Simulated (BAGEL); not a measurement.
# CH6FNSi (SMILES CN[SiH2]F): HF/STO-3G (density fitting with qzvpp-jkfit)

What is the vertical ionisation energy of CH6FNSi at HF/STO-3G (density fitting with qzvpp-jkfit)? 

Program for the calculation: BAGEL 1.2.2.

### 1 The system as given

CH6FNSi: 10 atoms, total charge 0, spin state singlet. As SMILES, `CN[SiH2]F`. The shape is that of a PBE0-D4/def2-TZVP optimisation. This is one conformer, not always the lowest.

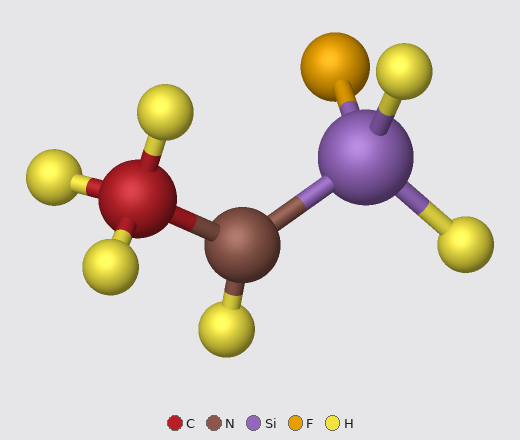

The structure, seen from a chosen angle (carbon red, nitrogen brown, silicon purple, fluorine amber, hydrogen yellow).

### 2 A single-point energy at HF/STO-3G (density fitting with qzvpp-jkfit)

File hf.json:

```json
{ "bagel": [

{
  "title": "molecule",
  "basis": "sto-3g",
  "df_basis": "qzvpp-jkfit",
  "angstrom": true,
  "geometry": [
    { "atom": "C", "xyz": [      -0.849800,       0.857200,      -0.709100 ] },
    { "atom": "N", "xyz": [      -0.509200,      -0.078400,       0.343000 ] },
    { "atom": "Si", "xyz": [       1.025800,      -0.740400,       0.610900 ] },
    { "atom": "F", "xyz": [       1.444900,      -1.904300,      -0.413400 ] },
    { "atom": "H", "xyz": [      -1.310500,       0.373600,      -1.577700 ] },
    { "atom": "H", "xyz": [      -1.532000,       1.630300,      -0.344200 ] },
    { "atom": "H", "xyz": [       0.055800,       1.360600,      -1.055300 ] },
    { "atom": "H", "xyz": [      -1.307300,      -0.518400,       0.772500 ] },
    { "atom": "H", "xyz": [       1.028500,      -1.356200,       1.956800 ] },
    { "atom": "H", "xyz": [       2.036700,       0.324700,       0.419600 ] }
  ]
},

{ "title": "hf" },

{ "title": "print", "file": "orbitals.molden", "orbitals": true }

]}
```

Command:

```
$ BAGEL_NUM_THREADS=1 BAGEL hf.json > hf.out
```

Standard output:

```text
* using 1 threads per process

  ===============================================================
  ===============================================================

  *** Geometry ***

  { "atom" : "C", "xyz" : [     -1.605889,      1.619873,     -1.340005 ] },
  { "atom" : "N", "xyz" : [     -0.962249,     -0.148155,      0.648176 ] },
  { "atom" : "Si", "xyz" : [      1.938481,     -1.399153,      1.154434 ] },
  { "atom" : "F", "xyz" : [      2.730465,     -3.598605,     -0.781213 ] },
  { "atom" : "H", "xyz" : [     -2.476486,      0.706002,     -2.981421 ] },
  { "atom" : "H", "xyz" : [     -2.895060,      3.080821,     -0.650444 ] },
  { "atom" : "H", "xyz" : [      0.105447,      2.571161,     -1.994228 ] },
  { "atom" : "H", "xyz" : [     -2.470439,     -0.979634,      1.459813 ] },
  { "atom" : "H", "xyz" : [      1.943583,     -2.562847,      3.697816 ] },
  { "atom" : "H", "xyz" : [      3.848805,      0.613594,      0.792929 ] },

  Number of auxiliary basis functions:      465

  Since a DF basis is specified, we compute 2- and 3-index integrals:
    o Being stored without compression. Storage requirement is 0.003 GB

  Number of basis functions:       30
  Number of electrons      :       42

    * METHOD: MOLECULE                             0.10

  *** RHF ***

  === Nuclear Repulsion ===
   179.0223737762

      * DIIS with orbital gradients will be used.

  === RHF iteration (sto-3g) ===
      0       -478.24002816          0.01316252           0.01
      1       -478.30414595          0.00248740           0.01
      2       -478.30680276          0.00073949           0.01
      3       -478.30713850          0.00014537           0.01
      4       -478.30715067          0.00003878           0.01
      5       -478.30715173          0.00000362           0.01
      6       -478.30715173          0.00000090           0.01
      7       -478.30715174          0.00000033           0.01
      8       -478.30715174          0.00000007           0.01
      9       -478.30715174          0.00000002           0.01
     10       -478.30715174          0.00000000           0.01
    * SCF iteration converged.

    * Permanent dipole moment:
           (    0.257057,    -0.199108,    -0.204155) a.u.

    * METHOD: HF                                   0.17

    * METHOD: PRINT                                0.00

  ===============================================================
```

It took 0.44 s on 1 thread of AMD EPYC 9R45 (Zen 5), shared host.

### 3 The doublet cation

File input.json:

```json
{ "bagel": [

{
  "title": "molecule",
  "basis": "sto-3g",
  "df_basis": "qzvpp-jkfit",
  "angstrom": true,
  "geometry": [
    { "atom": "C", "xyz": [   -0.849800,    0.857200,   -0.709100 ] },
    { "atom": "N", "xyz": [   -0.509200,   -0.078400,    0.343000 ] },
    { "atom": "Si", "xyz": [    1.025800,   -0.740400,    0.610900 ] },
    { "atom": "F", "xyz": [    1.444900,   -1.904300,   -0.413400 ] },
    { "atom": "H", "xyz": [   -1.310500,    0.373600,   -1.577700 ] },
    { "atom": "H", "xyz": [   -1.532000,    1.630300,   -0.344200 ] },
    { "atom": "H", "xyz": [    0.055800,    1.360600,   -1.055300 ] },
    { "atom": "H", "xyz": [   -1.307300,   -0.518400,    0.772500 ] },
    { "atom": "H", "xyz": [    1.028500,   -1.356200,    1.956800 ] },
    { "atom": "H", "xyz": [    2.036700,    0.324700,    0.419600 ] }
  ]
},
{ "title": "uhf", "charge": 1, "nopen": 1 },
{ "title": "print", "file": "orbitals.molden", "orbitals": true }

]}
```

Command:

```
$ BAGEL_NUM_THREADS=1 BAGEL input.json > input.out
```

Standard output:

```text
* using 1 threads per process

  ===============================================================
  ===============================================================

  *** Geometry ***

  { "atom" : "C", "xyz" : [     -1.605889,      1.619873,     -1.340005 ] },
  { "atom" : "N", "xyz" : [     -0.962249,     -0.148155,      0.648176 ] },
  { "atom" : "Si", "xyz" : [      1.938481,     -1.399153,      1.154434 ] },
  { "atom" : "F", "xyz" : [      2.730465,     -3.598605,     -0.781213 ] },
  { "atom" : "H", "xyz" : [     -2.476486,      0.706002,     -2.981421 ] },
  { "atom" : "H", "xyz" : [     -2.895060,      3.080821,     -0.650444 ] },
  { "atom" : "H", "xyz" : [      0.105447,      2.571161,     -1.994228 ] },
  { "atom" : "H", "xyz" : [     -2.470439,     -0.979634,      1.459813 ] },
  { "atom" : "H", "xyz" : [      1.943583,     -2.562847,      3.697816 ] },
  { "atom" : "H", "xyz" : [      3.848805,      0.613594,      0.792929 ] },

  Number of auxiliary basis functions:      465

  Since a DF basis is specified, we compute 2- and 3-index integrals:
    o Being stored without compression. Storage requirement is 0.003 GB

  Number of basis functions:       30
  Number of electrons      :       42

    * METHOD: MOLECULE                             0.09

  *** Open-shell HF ***

  === Nuclear Repulsion ===
   179.0223737762

      * DIIS with orbital gradients will be used.

  === UHF iteration (sto-3g) ===
      0       -477.96935307          0.03405349           0.02
      1       -478.08643272          0.01030511           0.02
      2       -478.09819280          0.00379152           0.02
      3       -478.09999847          0.00146462           0.02
      4       -478.10064623          0.00023220           0.02
      5       -478.10068648          0.00006560           0.02
      6       -478.10069703          0.00002009           0.02
      7       -478.10069952          0.00001148           0.02
      8       -478.10070071          0.00000601           0.02
      9       -478.10070092          0.00000306           0.02
     10       -478.10070095          0.00000092           0.02
     11       -478.10070095          0.00000042           0.02
     12       -478.10070096          0.00000016           0.02
     13       -478.10070096          0.00000007           0.02
     14       -478.10070096          0.00000004           0.02
     15       -478.10070096          0.00000002           0.02
     16       -478.10070096          0.00000001           0.02
    * SCF iteration converged.

    * S^2 (UHF) is 0.7632

    * Permanent dipole moment:
           (    1.591519,    -1.004346,    -0.402788) a.u.

    * METHOD: UHF                                  0.39

    * METHOD: PRINT                                0.00

  ===============================================================
```

It took 0.68 s on 1 thread of AMD EPYC 9R45 (Zen 5), shared host.

### 4 Outcome

Level: HF/STO-3G (density fitting with qzvpp-jkfit).

| quantity | value |
| --- | --- |
| singlet CH6FNSi: total energy | -478.30715 Eh |
| singlet CH6FNSi: dipole moment | 0.98 D |
| singlet CH6FNSi: HOMO energy | -7.94 eV |
| singlet CH6FNSi: LUMO energy | 13.46 eV |
| singlet CH6FNSi: HOMO–LUMO gap | 21.40 eV |
| doublet cation: total energy | -478.10070 Eh |
| doublet cation: ⟨S²⟩ | 0.763 |
| vertical ionisation energy (to the doublet cation) | 5.618 eV |

The vertical ionisation energy comes to 5.62 eV (130 kcal/mol). The negative HOMO energy of the first species, 7.94 eV, lies 2.32 eV above that difference. In a minimal basis such a difference can be off by several eV, whatever the method.
